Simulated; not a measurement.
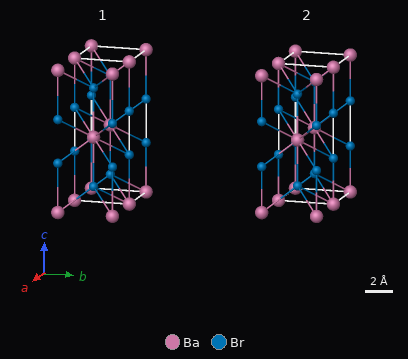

Two geometries of crystalline BaBr2 (built on the MoSi2 type), drawn at one scale. One is the start of a relaxation, the other its converged end. Style: ball-and-stick. Shown: the conventional cell (2 times the calculation's cell), repeated 2 × 1 × 1 with one cell outlined, slightly off an axis. Lengths and directions refer to the drawn axes.

Level of theory: DFT PBE, scalar-relativistic, plane waves, PAW. Settings: plane-wave cutoff 420 eV; k-point mesh 12 × 12 × 12; occupations gaussian; smearing width 0.05 eV; no spin polarisation; cell and atoms relaxed; force threshold 0.01 eV/Å; at most 60 steps.

Question: Which geometry has the lower energy?

Answer: Structure 1 is the relaxed one. The largest moves relative to the cell, 0.12 Å, are those of Br atoms. Ba stays in place. The drawn cell changes as follows: a = b 4.291 → 4.276 Å (−0.4 %), c 10.503 → 10.912 Å (+3.9 %); the volume changes by +3.1 %. Among the contacts that change: Ba–Br 3.522 → 3.783 Å, Ba–Br 3.493 → 3.455 Å. The space group stays I4/mmm (No. 139). The energy falls by 51.7 meV per cell of the calculation in 8 accepted moves (9 points after the start). Largest force component: 0.54 eV/Å at the start, 0.0019 eV/Å at the end. Pressure: 0.29 GPa at the start and −0.01 GPa at the end. At 1 point the geometry stayed and the basis and grid were re-selected for the new cell (energy shift of 0.1 meV per cell of the calculation at most each time). The run took 92 s on 2 threads of Arm Neoverse V2, on a shared host, peak memory 0.58 GiB.
